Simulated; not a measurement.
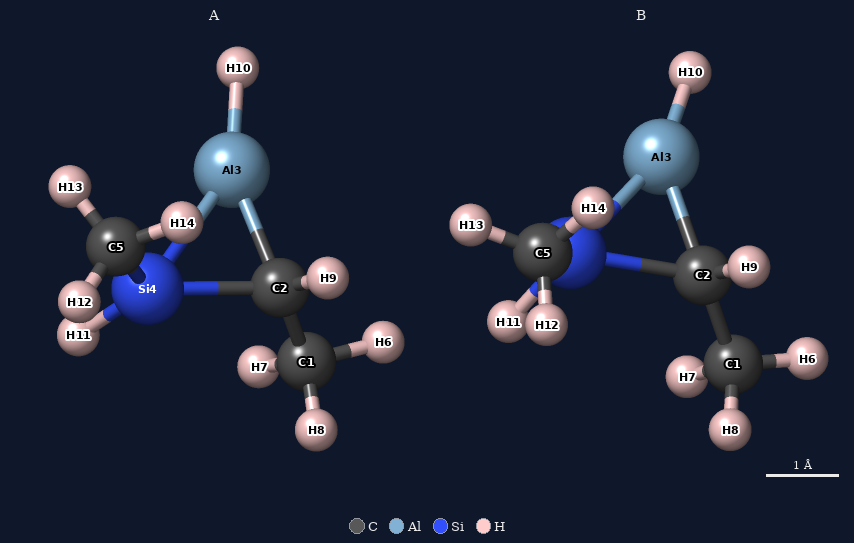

Two geometries of C3H9AlSi, drawn at one scale. One is the start of a relaxation, the other its converged end. The picture is a ball-and-stick view, seen from a free direction.

All numbers below come from RKS PBE0-D4/STO-3G. Settings: no spin polarisation; force threshold 0.015 eV/Å; at most 40 steps.

Q: Which one is relaxed?

A: Structure B is the relaxed one. The run was meant to prepare an end point of a later path (torsion) calculation, from a guessed geometry; whether the relaxed structure still is that end point isn't judged here. The atom that moves furthest after the best rigid fit is H13 (0.74 Å). Largest moves by element: H 0.74 Å, Si 0.53 Å, C 0.24 Å, Al 0.22 Å. Among the contacts that change: Al3–Si4 2.380 → 2.194 Å, Al3–H10 1.634 → 1.501 Å, C1–H6 1.185 → 1.102 Å, Si4–H11 1.508 → 1.450 Å. Among the angles between lasting bonds that change: Al3–Si4–C5 111.5° → 129.9°, C5–Si4–H11 124.1° → 108.8°, Al3–Si4–H11 106.9° → 120.7°. Over 13 accepted moves (16 points after the start) the energy falls by 41.3 kcal/mol. Largest force component: 4.4 eV/Å at the start, 0.0077 eV/Å at the end. The line search rejected the trial steps at points 4, 7, 11 of the run, counted from 0.

Limits of the set-up: STO-3G is a minimal basis, so the numbers are rough.

The PBE0-D4/STO-3G relaxation behind this (14 atoms in its input) took 32 s of wall time on one thread of AMD EPYC 9R14 (Zen 4), with a peak memory of 0.15 GiB. Command: `dft run input.yaml --threads 1 --pin off --max-ram 2048MiB --backend cpu --events-out ev --progress --plain --runs-dir out`. The host was shared with other jobs. The program was a development build.
